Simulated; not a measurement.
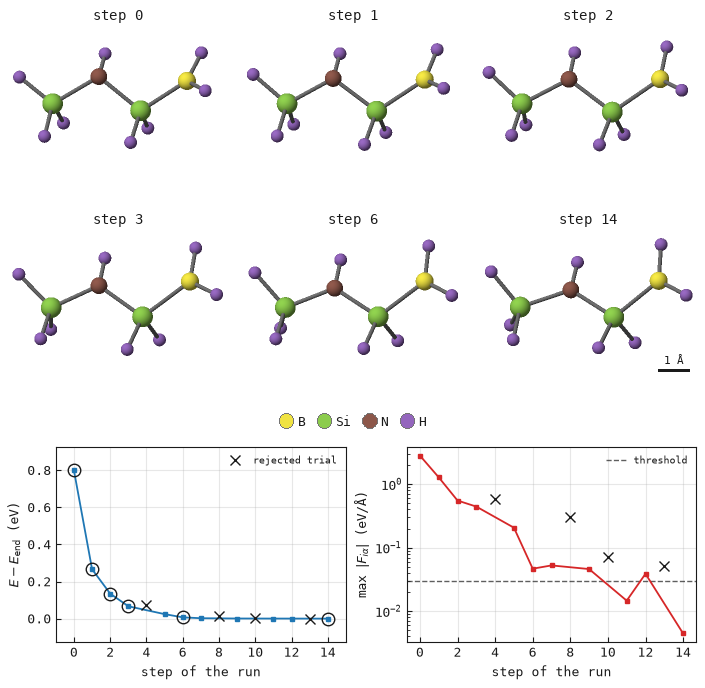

Frames of a relaxation of BSi$_{2}$NH$_{8}$ (coarse preliminary run), marked on the history of the run. A ball-and-stick model, seen at a tilt.

The start comes from a force field.

The calculation used RKS PBE-D4/def2-SVP. (force threshold 0.03 eV/Å; at most 200 steps)

**Describe the path.**

The atom that moves furthest after the best rigid fit is an H atom (0.77 Å). By element the largest moves are H 0.77 Å, N 0.58 Å, B 0.20 Å, Si 0.14 Å. Some distances before and after: B–Si 1.881 → 2.007 Å, H–Si 1.397 → 1.506 Å, N–Si 1.832 → 1.753 Å, H–N 1.103 → 1.025 Å. Among the angles between lasting bonds that change: Si–N–Si 110.3° → 128.6°, Si–N–H 105.4° → 115.7°, N–Si–H 105.9° → 114.5°. Among other motions, groups turn about B–Si by about 45°. After 10 accepted moves (14 points after the start) the energy has fallen by 0.799 eV. The largest force component goes from 2.8 to 0.0045 eV/Å. The line search rejected the trial steps at points 4, 8, 10, 13 of the run, counted from 0. The forces were under the threshold at step 11 (counted from 0), but the run went on from there. Cost: 19 s on 4 threads of Arm Neoverse V1, with other jobs on the host. From step 0 to 1: H atoms move most (0.17 Å), energy −0.533 eV. From step 1 to 2: an H atom moves most (0.20 Å), energy −0.132 eV. From step 2 to 3: H atoms move most (0.20 Å), energy −0.068 eV. From step 3 to 6: H atoms move most (0.17 Å), energy −0.060 eV. From step 6 to 14: an H atom moves most (0.21 Å), energy −0.007 eV.

```tsv
step	E − E(0), eV	largest force component, eV/Å	note
0	0.0000	2.8230	
1	-0.5326	1.2842	
2	-0.6643	0.5534	
3	-0.7322	0.4443	
4	-0.7245	0.5839	rejected
5	-0.7745	0.2067	
6	-0.7919	0.0467	
7	-0.7966	0.0526	
8	-0.7850	0.3035	rejected
9	-0.7981	0.0461	
10	-0.7979	0.0723	rejected
11	-0.7984	0.0146	
12	-0.7985	0.0388	
13	-0.7983	0.0514	rejected
14	-0.7988	0.0045
```
